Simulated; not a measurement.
# Layer-resolved density of states of O/Ir(111)

The density of states of O/Ir(111), projected onto the atoms of each layer (PBE, 6 × 6 k-points in the plane). Symbols along the top name the layers, the dashed line is the Fermi level. The brightest or darkest 1 % of values share one colour.

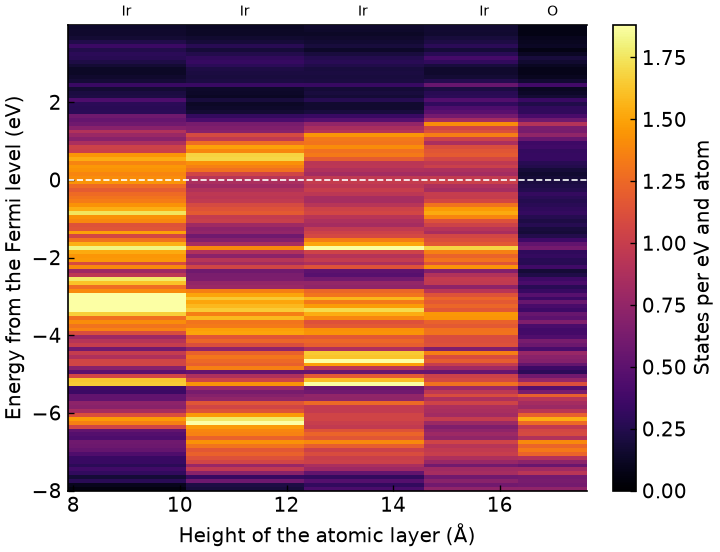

Within 1 eV of the Fermi level the Ir layer at 9.0 Å has the most states, 1.34 per eV and atom, and the O layer at 17.0 Å the fewest, 0.27. There is one O atom to 12.8 Å² of surface. O sits on the upper face alone, in fcc hollows; whether it would rather sit elsewhere isn't told here. The lower face is bare. Spin–orbit coupling is left out.

Unless a measurement is named, the values are calculated.

Run time: 4.6 min on 4 threads of Arm Neoverse V1, shared host (relaxation of atoms and DOS, PBE, Ir8O, 18 atoms, k-mesh 6×6×1, cutoff 420 eV).
